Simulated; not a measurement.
## Geometry relaxation of TaPNH$_{5}$F$_{4}$ (part 1 of 2)

TaPNH$_{5}$F$_{4}$, computed with RHF/def2-SVP.

The input holds or restrains some coordinates. It belongs to a series of runs on one base structure; here: pulled along the bonds that form and break, towards end B. Figures and captions count atoms from 1; the log counts them from 0 in places.

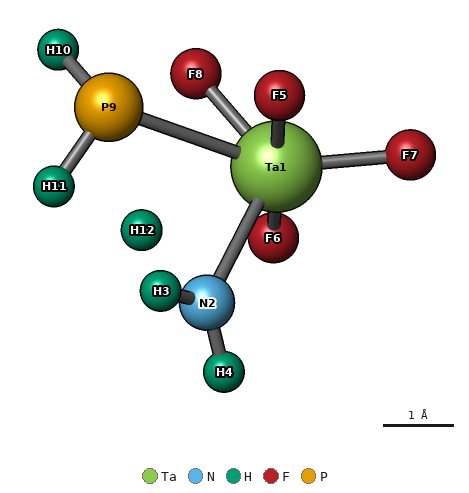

The input geometry (ball-and-stick view, seen at a tilt; atoms are numbered from 1 in the order of the input). Sticks mark near contacts. Bond lengths as drawn: F–Ta 1.93 Å, H–N 1.06 Å, H–P 1.42 Å, N–Ta 2.51 Å and P–Ta 2.82 Å.

**The input**
```yaml
crystal:
  periodic: [false, false, false]
  atoms:
    - { symbol: Ta, position_ang: [0.0, 0.0, 0.0] }
    - { symbol: "N", position_ang: [2.51, 0.0, 0.0] }
    - { symbol: H, position_ang: [3.04, -0.5118, 0.762] }
    - { symbol: H, position_ang: [3.04, 0.5118, -0.762] }
    - { symbol: F, position_ang: [0.0, 0.0, 1.93] }
    - { symbol: F, position_ang: [0.0, 0.0, -1.93] }
    - { symbol: F, position_ang: [-0.965, 1.6714, 0.0] }
    - { symbol: F, position_ang: [-0.965, -1.6714, 0.0] }
    - { symbol: P, position_ang: [0.8892, -2.2651, 1.4252] }
    - { symbol: H, position_ang: [0.0933, -3.3878, 1.0754] }
    - { symbol: H, position_ang: [2.2461, -2.5276, 1.0992] }
    - { symbol: H, position_ang: [2.1981, -1.171, 0.7368] }
basis:
  gaussian: { orbitals: def2-SVP }
hamiltonian:
  xc: hf
relax:
  f_tol: 0.15
  max_steps: 25
  restrain:
    - { distance: [0, 8], at: 2.52, k: 30.0 }
    - { distance: [11, 1], at: 1.06, k: 30.0 }
    - { distance: [0, 1], at: 3.36, k: 30.0 }
    - { distance: [11, 8], at: 2.62, k: 30.0 }
```

Run on 4 threads of Arm Neoverse V2, 24 GiB of memory available, shared host.

Command:
```bash
dft run input.yaml --threads 4 --pin off --max-ram 5120MiB --backend cpu --events-out ev --progress --plain --runs-dir out
```

**Output**
```
The last accepted step is kept in [file] (removed where the run ends without a failure and the disk answers)
Engine: dft, aarch64-unknown-linux-gnu
Functional definition: HF
  exchange = exact_x
  correlation = 0
1517 factors; integrals over basis functions are off by at most 3.6e-4 eV
mean field evaluation 1: about -23166.3514 eV, gradient 6.9e1 eV
mean field evaluation 2: about -23166.5436 eV, gradient 7.0e1 eV
mean field evaluation 4: about -23176.5735 eV, gradient 4.4e0 eV
mean field evaluation 8: about -23176.7188 eV, gradient 8.4e-1 eV
mean field evaluation 16: about -23156.4347 eV, gradient 7.3e1 eV
mean field evaluation 32: about -23168.5892 eV, gradient 6.7e1 eV
mean field -23176.72538444 eV, -851.7289481296 hartree, gradient 3.0e-5 eV, S^2 0.000000; 0 other end points of the search recorded, 0 dependent functions left out
the calculation of the forces begins
reference -23176.72538444 eV, -851.7289481296 hartree; 38, 38 occupied and 107, 107 virtual orbitals, 1517 factors
relax step   1: F+E_penalty+E_count = -23176.72538444 eV  Δ(F+E_penalty+E_count) = +0.000e0 eV  max|allowed force component| = 3.441e0 eV/Å  E_restraint = 23.24785280 eV  max|allowed force component, restraints' pulls added| = 2.221e1 eV/Å  Δτ_max = 0.0000 Å  (68 SCF iters, accepted)
  distance Ta 0 - P 8 = 2.8200 Å
  distance H 11 - N 1 = 1.4182 Å
  distance Ta 0 - N 1 = 2.5100 Å
  distance H 11 - P 8 = 1.8396 Å
these checks for a lower state are left out or cut short: starts, cluster_reference, orbital_swaps, neighbouring_geometries, increment
1517 factors; integrals over basis functions are off by at most 3.5e-4 eV
mean field -23176.89325657 eV, -851.7351173166 hartree, gradient 1.3e-5 eV, S^2 0.000000; 0 other end points of the search recorded, 0 dependent functions left out
[... from here on the field's lines of each further geometry are left out, up to the last ...]
relax step   2: F+E_penalty+E_count = -23176.89325657 eV  Δ(F+E_penalty+E_count) = -1.679e-1 eV  max|allowed force component| = 5.338e0 eV/Å  E_restraint = 10.90127808 eV  max|allowed force component, restraints' pulls added| = 1.389e1 eV/Å  Δτ_max = 0.1918 Å  (52 SCF iters, accepted)
relax step   3: F+E_penalty+E_count = -23177.88556801 eV  Δ(F+E_penalty+E_count) = -9.923e-1 eV  max|allowed force component| = 5.340e0 eV/Å  E_restraint = 4.16432592 eV  max|allowed force component, restraints' pulls added| = 8.951e0 eV/Å  Δτ_max = 0.1947 Å  (52 SCF iters, accepted)
relax step   4: F+E_penalty+E_count = -23179.98864684 eV  Δ(F+E_penalty+E_count) = -2.103e0 eV  max|allowed force component| = 4.038e0 eV/Å  E_restraint = 1.01736621 eV  max|allowed force component, restraints' pulls added| = 5.195e0 eV/Å  Δτ_max = 0.1948 Å  (51 SCF iters, accepted)
relax step   5: F+E_penalty+E_count = -23181.91895249 eV  Δ(F+E_penalty+E_count) = -1.930e0 eV  max|allowed force component| = 4.099e0 eV/Å  E_restraint = 0.15360897 eV  max|allowed force component, restraints' pulls added| = 2.150e0 eV/Å  Δτ_max = 0.1932 Å  (49 SCF iters, accepted)
relax step   6: F+E_penalty+E_count = -23182.92773461 eV  Δ(F+E_penalty+E_count) = -1.009e0 eV  max|allowed force component| = 2.923e0 eV/Å  E_restraint = 0.05870794 eV  max|allowed force component, restraints' pulls added| = 1.726e0 eV/Å  Δτ_max = 0.1948 Å  (41 SCF iters, accepted)
relax step   7: F+E_penalty+E_count = -23183.47707311 eV  Δ(F+E_penalty+E_count) = -5.493e-1 eV  max|allowed force component| = 1.459e0 eV/Å  E_restraint = 0.04815951 eV  max|allowed force component, restraints' pulls added| = 7.233e-1 eV/Å  Δτ_max = 0.1950 Å  (43 SCF iters, accepted)
relax step   8: F+E_penalty+E_count = -23183.77697181 eV  Δ(F+E_penalty+E_count) = -2.999e-1 eV  max|allowed force component| = 1.347e0 eV/Å  E_restraint = 0.03966924 eV  max|allowed force component, restraints' pulls added| = 8.288e-1 eV/Å  Δτ_max = 0.2000 Å  (43 SCF iters, accepted)
relax step   9: F+E_penalty+E_count = -23183.98742490 eV  Δ(F+E_penalty+E_count) = -2.105e-1 eV  max|allowed force component| = 1.978e0 eV/Å  E_restraint = 0.03770541 eV  max|allowed force component, restraints' pulls added| = 1.073e0 eV/Å  Δτ_max = 0.1948 Å  (43 SCF iters, accepted)
relax step  10: F+E_penalty+E_count = -23184.13277259 eV  Δ(F+E_penalty+E_count) = -1.453e-1 eV  max|allowed force component| = 1.720e0 eV/Å  E_restraint = 0.03753341 eV  max|allowed force component, restraints' pulls added| = 6.182e-1 eV/Å  Δτ_max = 0.2000 Å  (42 SCF iters, accepted)
relax step  11: F+E_penalty+E_count = -23184.24790453 eV  Δ(F+E_penalty+E_count) = -1.151e-1 eV  max|allowed force component| = 1.477e0 eV/Å  E_restraint = 0.04139865 eV  max|allowed force component, restraints' pulls added| = 6.122e-1 eV/Å  Δτ_max = 0.1939 Å  (41 SCF iters, accepted)
relax step  12: F+E_penalty+E_count = -23184.33542105 eV  Δ(F+E_penalty+E_count) = -8.752e-2 eV  max|allowed force component| = 1.445e0 eV/Å  E_restraint = 0.04739591 eV  max|allowed force component, restraints' pulls added| = 8.524e-1 eV/Å  Δτ_max = 0.1949 Å  (41 SCF iters, accepted)
relax step  13: F+E_penalty+E_count = -23184.43758031 eV  Δ(F+E_penalty+E_count) = -1.022e-1 eV  max|allowed force component| = 1.713e0 eV/Å  E_restraint = 0.04328211 eV  max|allowed force component, restraints' pulls added| = 6.693e-1 eV/Å  Δτ_max = 0.1958 Å  (41 SCF iters, accepted)
relax step  14: F+E_penalty+E_count = -23184.53918017 eV  Δ(F+E_penalty+E_count) = -1.016e-1 eV  max|allowed force component| = 1.555e0 eV/Å  E_restraint = 0.03597240 eV  max|allowed force component, restraints' pulls added| = 5.540e-1 eV/Å  Δτ_max = 0.1907 Å  (41 SCF iters, accepted)
relax step  15: F+E_penalty+E_count = -23184.62142192 eV  Δ(F+E_penalty+E_count) = -8.224e-2 eV  max|allowed force component| = 1.383e0 eV/Å  E_restraint = 0.03250550 eV  max|allowed force component, restraints' pulls added| = 9.744e-1 eV/Å  Δτ_max = 0.1954 Å  (41 SCF iters, accepted)
relax step  16: F+E_penalty+E_count = -23184.68687551 eV  Δ(F+E_penalty+E_count) = -6.545e-2 eV  max|allowed force component| = 1.399e0 eV/Å  E_restraint = 0.02503038 eV  max|allowed force component, restraints' pulls added| = 7.243e-1 eV/Å  Δτ_max = 0.1924 Å  (42 SCF iters, accepted)
relax step  17: F+E_penalty+E_count = -23184.77611625 eV  Δ(F+E_penalty+E_count) = -8.924e-2 eV  max|allowed force component| = 1.111e0 eV/Å  E_restraint = 0.02627540 eV  max|allowed force component, restraints' pulls added| = 1.991e-1 eV/Å  Δτ_max = 0.1998 Å  (40 SCF iters, accepted)
relax step  18: F+E_penalty+E_count = -23184.81176663 eV  Δ(F+E_penalty+E_count) = -3.565e-2 eV  max|allowed force component| = 1.038e0 eV/Å  E_restraint = 0.02658681 eV  max|allowed force component, restraints' pulls added| = 3.266e-1 eV/Å  Δτ_max = 0.2000 Å  (41 SCF iters, accepted)
relax step  19: F+E_penalty+E_count = -23184.82678771 eV  Δ(F+E_penalty+E_count) = -1.502e-2 eV  max|allowed force component| = 9.881e-1 eV/Å  E_restraint = 0.02373218 eV  max|allowed force component, restraints' pulls added| = 4.455e-1 eV/Å  Δτ_max = 0.2000 Å  (40 SCF iters, accepted)
relax step  20: F+E_penalty+E_count = -23184.82204926 eV  Δ(F+E_penalty+E_count) = +4.738e-3 eV  max|allowed force component| = 1.133e0 eV/Å  E_restraint = 0.01726206 eV  max|allowed force component, restraints' pulls added| = 4.182e-1 eV/Å  Δτ_max = 0.1299 Å  (42 SCF iters, accepted)
relax step  21: F+E_penalty+E_count = -23184.83728206 eV  Δ(F+E_penalty+E_count) = -1.523e-2 eV  max|allowed force component| = 1.014e0 eV/Å  E_restraint = 0.02186058 eV  max|allowed force component, restraints' pulls added| = 4.034e-1 eV/Å  Δτ_max = 0.0977 Å  (42 SCF iters, accepted)
relax step  22: F+E_penalty+E_count = -23184.84765167 eV  Δ(F+E_penalty+E_count) = -1.037e-2 eV  max|allowed force component| = 1.028e0 eV/Å  E_restraint = 0.02311498 eV  max|allowed force component, restraints' pulls added| = 1.730e-1 eV/Å  Δτ_max = 0.1543 Å  (40 SCF iters, accepted)
the calculation of the forces begins
reference -23184.84946976 eV, -852.0275027583 hartree; 38, 38 occupied and 107, 107 virtual orbitals, 1517 factors
relax step  23: F+E_penalty+E_count = -23184.84946976 eV  Δ(F+E_penalty+E_count) = -1.818e-3 eV  max|allowed force component| = 1.027e0 eV/Å  E_restraint = 0.02264904 eV  max|allowed force component, restraints' pulls added| = 1.071e-1 eV/Å  Δτ_max = 0.0614 Å  (42 SCF iters, accepted)
  distance Ta 0 - P 8 = 2.5323 Å
  distance H 11 - N 1 = 1.0281 Å
  distance Ta 0 - N 1 = 3.3459 Å
  distance H 11 - P 8 = 2.6320 Å
1517 factors; integrals over basis functions are off by at most 5.7e-4 eV
mean field evaluation 256: about -23184.8117 eV, gradient 5.4e-1 eV
```

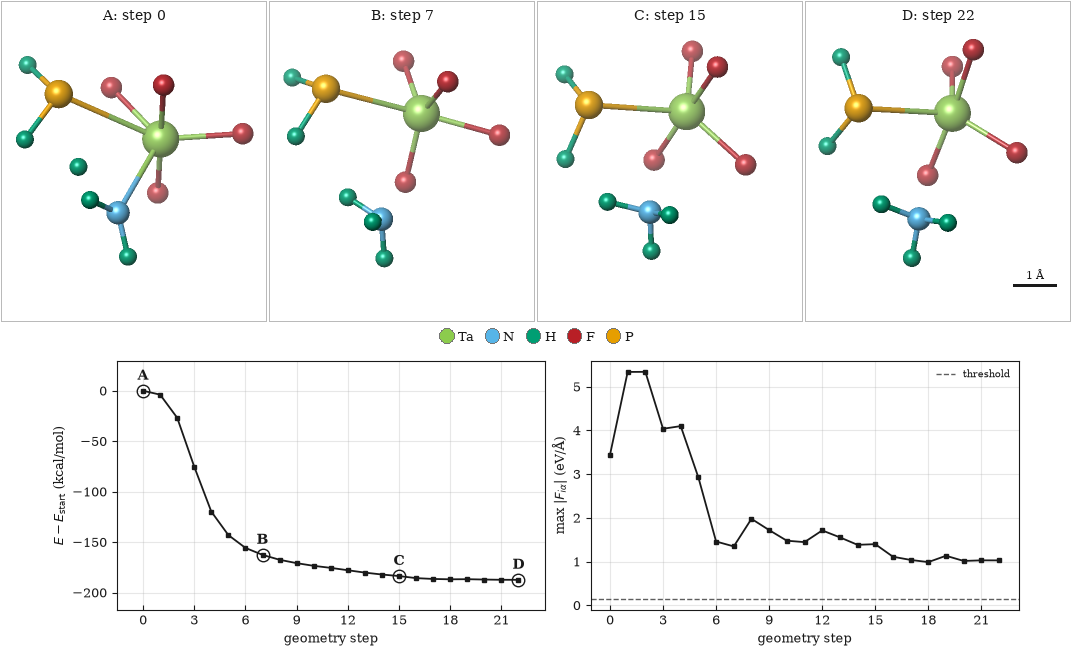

Frames of the restrained relaxation (ball-and-stick view, seen at a tilt) above the curves, on which the letters mark them (the first geometry is step 0 here and step 1 in the log).

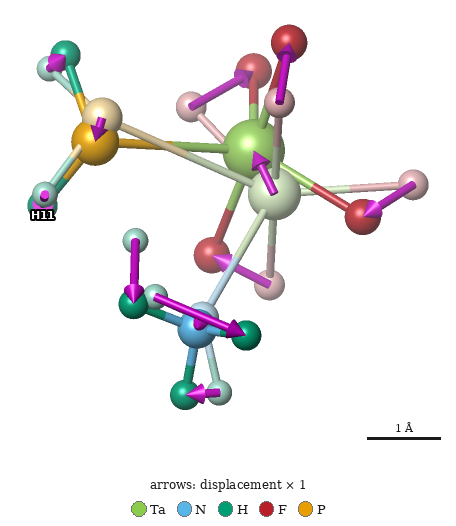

Start (faint) and end (solid) with the displacements as pink arrows, at true length (ball-and-stick view, seen at a tilt). The two geometries are laid on each other by the best rigid fit. The energy falls by 187.3 kcal/mol in 22 geometry steps. Largest force component: 3.4 eV/Å at the start, 1 eV/Å at the end. The atom that moves furthest after the best rigid fit is H3 (1.41 Å). By element the largest moves are H 1.41 Å, F 1.22 Å, Ta 0.69 Å, N 0.44 Å, P 0.34 Å. Among the contacts that change: Ta1–N2 2.510 → 3.346 Å, N2–H12 1.418 → 1.028 Å, Ta1–P9 2.820 → 2.532 Å, Ta1–F8 1.930 → 1.856 Å. New bonds form: N2–H12 (1.42 → 1.03 Å). Bonds break: Ta1–N2 (2.51 → 3.35 Å). Among the angles that change: F8–Ta1–P9 57.5° → 112.2°, F6–Ta1–P9 120.4° → 93.0°, F5–Ta1–P9 59.6° → 84.7°. (Atoms are counted from 1 in the order of the input.)

```
mean field -23184.84946976 eV, -852.0275027583 hartree, gradient 1.7e-5 eV, S^2 0.000000; 1 other end points of the search recorded, 0 dependent functions left out
the calculation of the forces begins
reference -23184.84946976 eV, -852.0275027583 hartree; 38, 38 occupied and 107, 107 virtual orbitals, 1517 factors
Total energy: -23184.84946976 eV, -852.0275027583 hartree
Atom 0 at    -0.407508    -0.466691     0.293299 Å, force     0.196934     0.403586    -0.177732 eV/Å
Atom 1 at     2.897983     0.036451     0.168039 Å, force    -0.026995    -0.885779     0.467599 eV/Å
Atom 2 at     3.179066     0.843575     0.698204 Å, force     0.001313    -0.003965     0.018600 eV/Å
Atom 3 at     3.328269     0.098073    -0.738765 Å, force    -0.018516    -0.004736    -0.017978 eV/Å
Atom 4 at    -0.914890    -0.274285     2.100217 Å, force     0.034581    -0.018830    -0.072852 eV/Å
Atom 5 at     0.104013    -0.752618    -1.497703 Å, force    -0.035115     0.006629     0.107068 eV/Å
Atom 6 at     0.031571     1.346742     0.228525 Å, force    -0.026003    -0.098444     0.005196 eV/Å
Atom 7 at    -2.100584    -1.123023    -0.088573 Å, force     0.063110     0.011042    -0.002686 eV/Å
Atom 8 at     1.143209    -2.269636     1.163600 Å, force    -0.044651    -0.438935     0.105244 eV/Å
Atom 9 at     0.085276    -3.162259     1.457976 Å, force    -0.009437    -0.032543     0.011566 eV/Å
Atom 10 at     1.477352    -2.829271    -0.092294 Å, force    -0.036485     0.034541     0.071306 eV/Å
Atom 11 at     3.262942    -0.798557     0.644075 Å, force    -0.098737     1.027433    -0.515332 eV/Å
Dipole moment:     0.719493    -0.118454    -0.067264 e Å
```

**Trajectory as extended XYZ (Å, eV, eV/Å), 23 frames, from step=1 to step=23**
```
12
Properties=species:S:1:pos:R:3:forces:R:3 step=1 energy=-23176.72538
Ta    0.0000    0.0000    0.0000    2.7972  -3.2427   1.1875
N     2.5100    0.0000    0.0000   -3.2865   0.1403   0.8394
H     3.0400   -0.5118    0.7620    1.6413   2.9596  -0.8547
H     3.0400    0.5118   -0.7620   -0.1900  -2.0474   1.7712
F     0.0000    0.0000    1.9300   -1.2009   2.7119  -1.2370
F     0.0000    0.0000   -1.9300    0.3284   0.0365   1.7230
F    -0.9650    1.6714    0.0000    0.9332  -1.6195   0.2656
F    -0.9650   -1.6714    0.0000   -1.7225   2.9112  -1.3544
P     0.8892   -2.2651    1.4252    1.2599  -0.1224   2.4432
H     0.0933   -3.3878    1.0754    1.1522   0.0629  -1.3652
H     2.2461   -2.5276    1.0992    0.7126  -1.2072   0.0223
H     2.1981   -1.1710    0.7368   -2.4247  -0.5831  -3.4411
12
Properties=species:S:1:pos:R:3:forces:R:3 step=2 energy=-23176.89326
Ta   -0.1214   -0.0789    0.0408    3.6619  -1.4056  -0.0980
N     2.6294   -0.0188    0.0187   -5.3377  -1.0185   2.2991
H     3.0884   -0.4890    0.7739    4.3047   3.0131   1.3119
H     3.0582    0.4961   -0.7552    0.6747  -2.0612   0.5609
F    -0.0176    0.0289    1.9287   -1.2157   2.6659  -0.3304
F     0.0013   -0.0019   -1.9045    0.3774  -0.1533   2.0266
F    -0.9579    1.6539    0.0038    0.4931  -1.1068   0.4313
F    -1.0051   -1.6673   -0.0147   -3.7171   0.5674  -1.4234
P     0.7956   -2.2841    1.4648    2.9511   0.3457   1.3846
H     0.0956   -3.3997    1.0560    0.4681  -0.7356  -1.2565
H     2.2269   -2.5359    1.1067   -0.9697  -0.6130   0.2453
H     2.2933   -1.0547    0.6176   -1.6908   0.5020  -5.1514
12
Properties=species:S:1:pos:R:3:forces:R:3 step=3 energy=-23177.88557
Ta   -0.2233   -0.1583    0.0781    3.9075   1.8323  -0.9943
N     2.7260   -0.0344    0.0540   -4.4834  -0.4396   1.8820
H     3.1714   -0.4466    0.8147    5.2540   3.1080   2.4630
H     3.0732    0.4656   -0.7568    0.6251  -1.9268   0.3218
F    -0.0363    0.0675    1.9325   -1.0763   2.3305   0.0400
F     0.0079   -0.0067   -1.8715    0.3616  -0.3903   2.4234
F    -0.9531    1.6386    0.0123    0.4516  -1.2187   0.4265
F    -1.0817   -1.6821   -0.0366   -4.9330  -1.8950  -1.3479
P     0.7221   -2.2820    1.4862    3.9098   0.1152   0.7974
H     0.0988   -3.4140    1.0398    0.1234  -0.9447  -1.1650
H     2.1992   -2.5392    1.1110   -1.9384  -0.2976   0.4929
H     2.3825   -0.9600    0.4728   -2.2020  -0.2734  -5.3399
12
Properties=species:S:1:pos:R:3:forces:R:3 step=4 energy=-23179.98865
Ta   -0.3093   -0.2314    0.1165    2.6600   2.0401  -1.2052
N     2.8456   -0.0135    0.0729   -3.5132  -1.9690   4.0375
H     3.3092   -0.3653    0.8847    3.1709   2.9762   0.5062
H     3.1070    0.4338   -0.7553    1.2663  -0.5586  -1.0054
F    -0.0732    0.1378    1.9404   -0.7801   1.6940  -0.0093
F     0.0232   -0.0265   -1.7956    0.3452  -0.5642   2.2258
F    -0.9412    1.6017    0.0269    0.2766  -1.1953   0.3154
F    -1.2390   -1.7295   -0.0708   -3.7424  -1.1771  -0.8701
P     0.6825   -2.2643    1.4921    3.3898  -0.6725   0.3238
H     0.1092   -3.4284    1.0075    0.1299  -0.4423  -0.8353
H     2.1367   -2.5474    1.1273   -1.8636   0.0675   0.4995
H     2.4360   -0.9185    0.2901   -1.3393  -0.1988  -3.9829
```

Cost: the run behind this (12 atoms in its input) needed 38 s of wall time on 4 threads of Arm Neoverse V2. The machine was shared, so the time is rough. The program was a development build.
